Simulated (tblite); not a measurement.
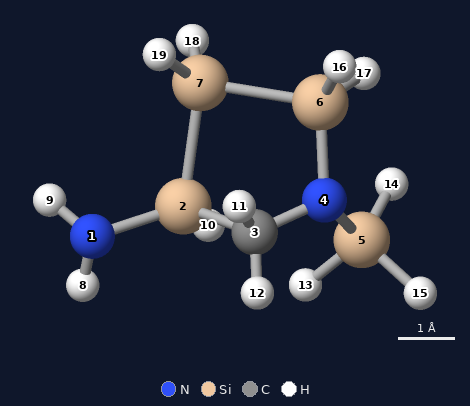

*The starting structure (ball-and-stick view, seen at a tilt; atoms are numbered from 1 in the order of the input).*

# Geometry relaxation, with input and output: CH$_{12}$N$_{2}$Si$_{4}$

- system: CH$_{12}$N$_{2}$Si$_{4}$
- method: GFN2-xTB geometry optimisation, gas phase (tblite 0.8.0)

It belongs to a series of runs on one base structure; here: constitutional isomer.

**Log**
```
step      E/eV     max force
  0    -571.66352    2.164
  1    -571.86934    1.037
  2    -571.95521    0.719
  3    -572.02245    0.794
  4    -572.15085    0.994
  5    -572.23522    0.881
  6    -572.29547    0.637
  7    -572.34504    0.550
  8    -572.38462    0.550
  9    -572.42435    0.634
 10    -572.46408    0.591
 11    -572.49312    0.472
 12    -572.51470    0.323
 13    -572.52954    0.338
 14    -572.54077    0.250
 15    -572.55223    0.283
 16    -572.56384    0.256
 17    -572.57754    0.342
 18    -572.59422    0.381
 19    -572.61222    0.352
 20    -572.62890    0.357
 21    -572.64245    0.263
 22    -572.65210    0.252
 23    -572.65995    0.219
 24    -572.66875    0.282
 25    -572.67928    0.341
 26    -572.69123    0.312
 27    -572.70228    0.211
 28    -572.71023    0.186
 29    -572.71684    0.173
 30    -572.72445    0.244
 31    -572.73338    0.255
 32    -572.74401    0.279
 33    -572.75480    0.350
 34    -572.76418    0.261
 35    -572.77212    0.253
 36    -572.77776    0.119
 37    -572.78052    0.126
 38    -572.78418    0.178
 39    -572.78950    0.274
 40    -572.79718    0.322
 41    -572.80414    0.206
 42    -572.80760    0.258
 43    -572.81181    0.142
 44    -572.81487    0.147
 45    -572.82226    0.125
 46    -572.82743    0.154
 47    -572.83205    0.145
 48    -572.83477    0.134
 49    -572.83693    0.099
 50    -572.83848    0.069
 51    -572.83984    0.134
 52    -572.84114    0.078
 53    -572.84256    0.076
 54    -572.84377    0.075
 55    -572.84468    0.070
 56    -572.84556    0.067
 57    -572.84654    0.084
 58    -572.84775    0.099
 59    -572.84877    0.072
 60    -572.84936    0.053
 61    -572.84970    0.046
 62    -572.85005    0.045
 63    -572.85047    0.055
 64    -572.85090    0.046
 65    -572.85126    0.041
 66    -572.85151    0.033
 67    -572.85169    0.027
 68    -572.85186    0.032
 69    -572.85210    0.046
 70    -572.85247    0.057
 71    -572.85296    0.064
 72    -572.85347    0.057
 73    -572.85389    0.048
 74    -572.85424    0.048
 75    -572.85468    0.061
 76    -572.85517    0.062
 77    -572.85553    0.036
 78    -572.85573    0.039
 79    -572.85589    0.032
 80    -572.85610    0.039
 81    -572.85645    0.040
 82    -572.85675    0.037
 83    -572.85696    0.037
 84    -572.85716    0.034
 85    -572.85742    0.034
 86    -572.85775    0.048
 87    -572.85812    0.054
 88    -572.85844    0.053
 89    -572.85873    0.036
 90    -572.85892    0.028
 91    -572.85907    0.023
 92    -572.85917    0.022
 93    -572.85927    0.024
 94    -572.85938    0.022
 95    -572.85952    0.026
 96    -572.85963    0.021
 97    -572.85973    0.020
 98    -572.85980    0.025
 99    -572.85989    0.026
100    -572.85999    0.023
101    -572.86011    0.027
102    -572.86022    0.019
103    -572.86030    0.019
104    -572.86036    0.019
105    -572.86041    0.014
106    -572.86048    0.019
107    -572.86054    0.013
108    -572.86059    0.017
109    -572.86064    0.018
110    -572.86070    0.018
111    -572.86078    0.021
112    -572.86094    0.024
113    -572.86111    0.031
114    -572.86125    0.028
115    -572.86134    0.019
116    -572.86140    0.018
117    -572.86144    0.017
118    -572.86150    0.022
119    -572.86158    0.024
120    -572.86166    0.023
121    -572.86175    0.028
122    -572.86184    0.027
123    -572.86192    0.024
124    -572.86199    0.024
125    -572.86207    0.031
126    -572.86214    0.029
127    -572.86220    0.023
128    -572.86227    0.017
129    -572.86236    0.024
130    -572.86246    0.025
131    -572.86255    0.020
132    -572.86260    0.019
133    -572.86264    0.016
134    -572.86268    0.017
135    -572.86278    0.020
136    -572.86285    0.015
137    -572.86290    0.011
138    -572.86294    0.014
139    -572.86298    0.016
140    -572.86303    0.015
141    -572.86308    0.013
142    -572.86311    0.012
143    -572.86314    0.011
144    -572.86315    0.009
```

**Trajectory as extended XYZ (Å, eV, eV/Å), 6 of the 145 frames kept, from step=0 to step=144**
```
19
Properties=species:S:1:pos:R:3:forces:R:3 step=0 energy=-571.66352
N     2.7726   -0.7544   -0.7985    0.5210  -1.3980   0.8430
Si    1.1606   -0.5305   -0.1140    2.0510  -0.2800   0.6300
C    -0.1005    0.1080   -1.3256    0.4390   0.2260  -1.2330
N    -1.3305    0.3360   -0.6268   -1.1740  -0.9140   1.1610
Si   -2.0983   -1.1682   -0.0503   -0.4270   0.2170  -0.9560
Si   -1.1518    1.5797    0.5997   -0.4490   0.1220   0.6920
Si    0.9994    1.2861    1.2162    0.3470   0.1890   0.3190
H     2.8730   -1.7691   -1.0309    0.1380   1.2330  -0.0450
H     3.5668   -0.5566   -0.1372   -1.2210  -0.1540  -0.9530
H     0.6427   -1.6915    0.6263    0.3080  -0.1330  -0.1370
H     0.2397    1.0970   -1.7013   -0.0580  -0.5540  -0.2230
H    -0.2098   -0.5787   -2.1773   -0.3700   0.3410   0.0400
H    -1.1641   -2.3076   -0.1274   -0.3420   0.1090  -0.0280
H    -2.6086   -1.0526    1.3109    0.0330   0.0130  -0.0420
H    -3.1908   -1.4896   -1.0001    0.2000   0.1860   0.1660
H    -1.4143    2.9373    0.1616   -0.3950   0.0650  -0.3510
H    -1.9447    1.2066    1.7951   -0.2160   0.2630  -0.4090
H     1.1426    0.9627    2.6243    0.2430   0.2170   0.3040
H     1.8062    2.3947    0.7478    0.3710   0.2520   0.2210
19
Properties=species:S:1:pos:R:3:forces:R:3 step=29 energy=-572.71684
N     2.9035   -0.6485   -0.9224   -0.0130   0.0700  -0.0320
Si    1.5006   -0.4774    0.0753   -0.1680   0.0400   0.0060
C    -0.0256   -0.1415   -1.0359   -0.1220  -0.0840  -0.0200
N    -1.1821    0.0530   -0.1578    0.0060  -0.0500  -0.0190
Si   -2.4022   -1.1664   -0.1913   -0.0590  -0.0140   0.1240
Si   -1.1086    1.5542    0.7362    0.0530  -0.0560  -0.0960
Si    1.1198    1.4025    1.3804    0.0350   0.0430   0.0380
H     2.9443   -1.4657   -1.5111    0.0330   0.0150  -0.0950
H     3.8082   -0.4952   -0.5123    0.0550   0.0250   0.0470
H     1.1666   -1.7594    0.7255    0.0540  -0.0670   0.1260
H     0.0948    0.7511   -1.6617    0.1000  -0.0660  -0.0060
H    -0.2354   -0.9657   -1.7126    0.0300  -0.0790  -0.0920
H    -1.7558   -2.4826   -0.3231    0.0010   0.1190  -0.1010
H    -3.1242   -1.1720    1.0780    0.0260   0.1390   0.0660
H    -3.3549   -0.9212   -1.2804    0.0310  -0.0590  -0.0860
H    -1.4160    2.6124   -0.2479   -0.0140   0.0660   0.0720
H    -2.1980    1.5193    1.7017   -0.0830  -0.0210   0.0620
H     1.3274    1.2271    2.8312    0.0430   0.0380  -0.0680
H     1.9278    2.5851    1.0206   -0.0070  -0.0570   0.0750
19
Properties=species:S:1:pos:R:3:forces:R:3 step=58 energy=-572.84775
N     2.8920   -0.3086   -0.9630   -0.0150  -0.0230   0.0020
Si    1.6263   -0.5228    0.1999    0.0180  -0.0170  -0.0210
C     0.0224   -0.5323   -0.8505   -0.0220   0.0290  -0.0010
N    -1.1436   -0.1088   -0.0786    0.0030   0.0000  -0.0020
Si   -2.6113   -0.9987   -0.2841    0.0830  -0.0520  -0.0110
Si   -1.0585    1.4507    0.7120   -0.0070  -0.0330   0.0470
Si    1.1421    1.3750    1.4291    0.0070  -0.0290  -0.0060
H     2.8194   -0.7888   -1.8473    0.0250   0.0040   0.0140
H     3.8490   -0.3274   -0.6498   -0.0230   0.0260   0.0040
H     1.6943   -1.8219    0.9039    0.0170  -0.0110   0.0180
H     0.1617    0.1346   -1.7123   -0.0420  -0.0270  -0.0110
H    -0.1697   -1.5249   -1.2599    0.0020   0.0150  -0.0050
H    -2.2174   -2.4037   -0.4335   -0.0240   0.0030   0.0060
H    -3.3903   -0.8012    0.9320   -0.0350   0.0200   0.0050
H    -3.3737   -0.5877   -1.4703   -0.0120   0.0120  -0.0110
H    -1.3604    2.5060   -0.2732   -0.0240   0.0380  -0.0170
H    -2.1733    1.4482    1.6657    0.0560   0.0140  -0.0210
H     1.3487    1.2538    2.8809   -0.0240  -0.0090   0.0200
H     1.9326    2.5677    1.0916    0.0160   0.0390  -0.0080
19
Properties=species:S:1:pos:R:3:forces:R:3 step=86 energy=-572.85775
N     2.8842   -0.2538   -0.9942    0.0050   0.0140  -0.0220
Si    1.6410   -0.5300    0.1779    0.0390   0.0160  -0.0220
C     0.0081   -0.6000   -0.8282    0.0020   0.0270   0.0250
N    -1.1448   -0.1288   -0.0635   -0.0070  -0.0090   0.0310
Si   -2.6407   -0.9628   -0.3051    0.0090  -0.0020  -0.0200
Si   -1.0396    1.4366    0.7145   -0.0130  -0.0180   0.0170
Si    1.1605    1.3573    1.4186    0.0030  -0.0160   0.0170
H     2.9020   -0.8016   -1.8413   -0.0030   0.0030   0.0280
H     3.8264   -0.1085   -0.6689   -0.0280  -0.0080  -0.0120
H     1.7895   -1.8217    0.8817   -0.0090  -0.0320   0.0160
H     0.1188    0.0016   -1.7399   -0.0050  -0.0170  -0.0130
H    -0.1905   -1.6203   -1.1578   -0.0060  -0.0100  -0.0280
H    -2.3217   -2.3929   -0.3596    0.0000   0.0040   0.0030
H    -3.4858   -0.6537    0.8424   -0.0020   0.0080  -0.0010
H    -3.3142   -0.5721   -1.5531    0.0150  -0.0100   0.0040
H    -1.3997    2.4863   -0.2577    0.0060   0.0290  -0.0060
H    -2.1037    1.4330    1.7223    0.0030   0.0050  -0.0130
H     1.3281    1.1898    2.8720    0.0030   0.0100   0.0040
H     1.9722    2.5508    1.1326   -0.0120   0.0060  -0.0080
19
Properties=species:S:1:pos:R:3:forces:R:3 step=115 energy=-572.86134
N     2.8518   -0.2121   -1.0243   -0.0050  -0.0010  -0.0070
Si    1.6515   -0.5357    0.1796    0.0000  -0.0020   0.0060
C    -0.0019   -0.6317   -0.7909    0.0090  -0.0040  -0.0080
N    -1.1477   -0.1444   -0.0258    0.0030  -0.0060  -0.0080
Si   -2.6476   -0.9518   -0.3289   -0.0130   0.0080  -0.0060
Si   -1.0300    1.4230    0.7435    0.0020  -0.0010  -0.0010
Si    1.1723    1.3384    1.4391   -0.0020   0.0060   0.0010
H     2.8846   -0.7865   -1.8525    0.0000  -0.0020  -0.0110
H     3.7905   -0.0132   -0.7200    0.0110  -0.0020   0.0000
H     1.8473   -1.8345    0.8628   -0.0080  -0.0010   0.0030
H     0.0943   -0.0558   -1.7208   -0.0020  -0.0030  -0.0060
H    -0.2065   -1.6602   -1.0948    0.0180   0.0040  -0.0020
H    -2.3704   -2.3912   -0.2847    0.0030  -0.0010   0.0130
H    -3.5647   -0.5523    0.7316    0.0030   0.0040  -0.0070
H    -3.2050   -0.6179   -1.6482    0.0020  -0.0020   0.0080
H    -1.3571    2.4861   -0.2292   -0.0030  -0.0010   0.0040
H    -2.1072    1.4327    1.7345   -0.0100   0.0070   0.0150
H     1.3696    1.1765    2.8888   -0.0040   0.0030   0.0020
H     1.9664    2.5398    1.1326   -0.0040  -0.0060   0.0050
19
Properties=species:S:1:pos:R:3:forces:R:3 step=144 energy=-572.86315
N     2.8452   -0.2163   -1.0403    0.0050   0.0020   0.0040
Si    1.6518   -0.5286    0.1738    0.0000  -0.0050   0.0010
C    -0.0011   -0.6156   -0.7976    0.0020  -0.0050   0.0010
N    -1.1484   -0.1290   -0.0343    0.0000  -0.0020  -0.0010
Si   -2.6375   -0.9557   -0.3378    0.0070  -0.0020   0.0010
Si   -1.0323    1.4233    0.7645    0.0000  -0.0030   0.0020
Si    1.1729    1.3352    1.4495    0.0000  -0.0020   0.0000
H     2.8489   -0.7758   -1.8795    0.0030   0.0030  -0.0010
H     3.7939   -0.0472   -0.7483   -0.0010  -0.0010   0.0000
H     1.8394   -1.8303    0.8553   -0.0040   0.0060  -0.0030
H     0.0955   -0.0387   -1.7268    0.0010   0.0010  -0.0020
H    -0.2035   -1.6441   -1.1037   -0.0020   0.0030  -0.0010
H    -2.3722   -2.3871   -0.1530   -0.0020   0.0010   0.0010
H    -3.6040   -0.4596    0.6323   -0.0080   0.0010   0.0050
H    -3.1202   -0.7342   -1.7082    0.0000   0.0010  -0.0020
H    -1.3756    2.5043   -0.1818   -0.0020   0.0010  -0.0020
H    -2.0964    1.4099    1.7711   -0.0030   0.0040   0.0010
H     1.3652    1.1605    2.8985    0.0040  -0.0040   0.0010
H     1.9685    2.5384    1.1588    0.0000   0.0040  -0.0030
```

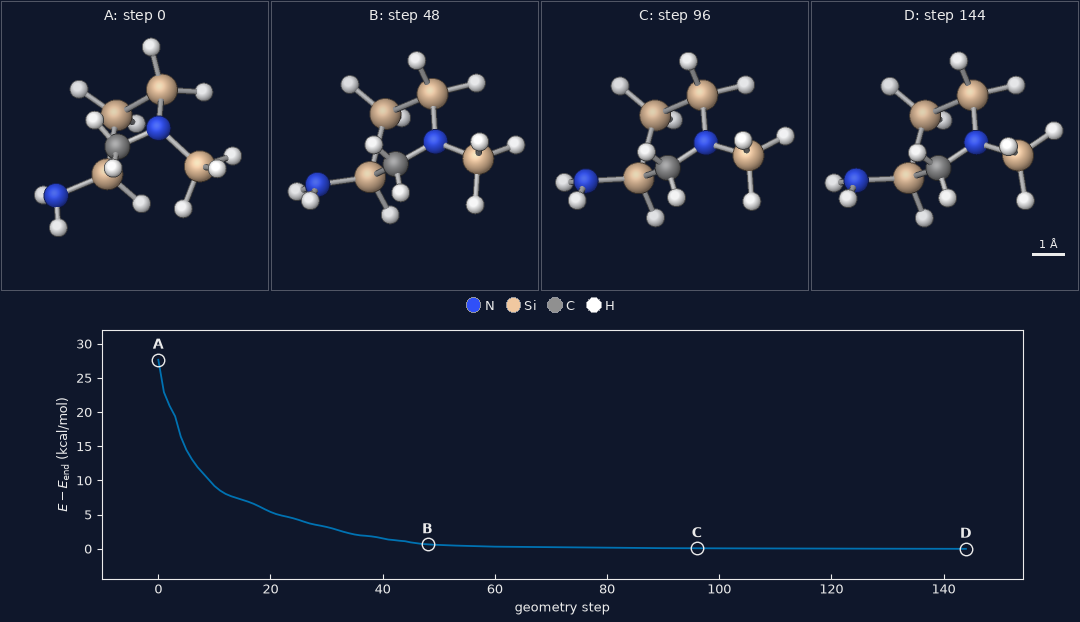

*Frames of the relaxation (ball-and-stick view, seen at a tilt) above the curves, on which the letters mark them (steps are counted from 0).*

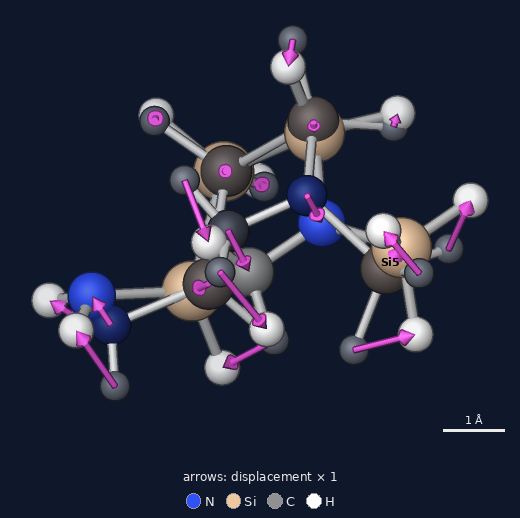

*Start (faint) and end (solid) with the displacements as pink arrows, at true length (ball-and-stick view, seen at a tilt). The two geometries are laid on each other by the best rigid fit.*

The energy falls by 27.7 kcal/mol in 144 geometry steps. Largest force component: 2.1 eV/Å at the start, 0.008 eV/Å at the end. The largest move after the best rigid fit is that of H12, 1.49 Å. By element the largest moves are H 1.49 Å, C 0.89 Å, N 0.77 Å, Si 0.66 Å. Among the contacts that change: Si2–C3 1.862 → 1.919 Å, N4–Si5 1.785 → 1.730 Å, Si2–Si7 2.257 → 2.309 Å, N1–H8 1.046 → 1.009 Å. Among the angles that change: Si7–Si6–H17 104.9° → 119.3°, H18–Si7–H19 115.4° → 102.8°, Si2–N1–H8 107.3° → 119.1°. (Atoms are counted from 1 in the order of the input.)

This output came from the following input.

**The input**
```
{"job": {"kind": "relax", "xc": "GFN2-xTB", "basis": "xTB"}, "charge": 0, "multiplicity": 1}
N      2.772600    -0.754400    -0.798500
Si     1.160600    -0.530500    -0.114000
C     -0.100500     0.108000    -1.325600
N     -1.330500     0.336000    -0.626800
Si    -2.098300    -1.168200    -0.050300
Si    -1.151800     1.579700     0.599700
Si     0.999400     1.286100     1.216200
H      2.873000    -1.769100    -1.030900
H      3.566800    -0.556600    -0.137200
H      0.642700    -1.691500     0.626300
H      0.239700     1.097000    -1.701300
H     -0.209800    -0.578700    -2.177300
H     -1.164100    -2.307600    -0.127400
H     -2.608600    -1.052600     1.310900
H     -3.190800    -1.489600    -1.000100
H     -1.414300     2.937300     0.161600
H     -1.944700     1.206600     1.795100
H      1.142600     0.962700     2.624300
H      1.806200     2.394700     0.747800
```

The first line tells a small driver script what to run in tblite; the rest is the geometry in Å.

Run as:
```bash
OMP_NUM_THREADS=1 python <driver script> task.json out
```

**Summary**

| quantity | value |
| --- | --- |
| outcome | converged |
| total energy | −572.8632 eV |
| hardware | 1 CPU thread, shared host |
| wall time | 1.3 s |
| peak memory | 0.18 GiB |

Hardware: one thread of Intel Xeon 6975P-C. The machine was shared with other jobs.
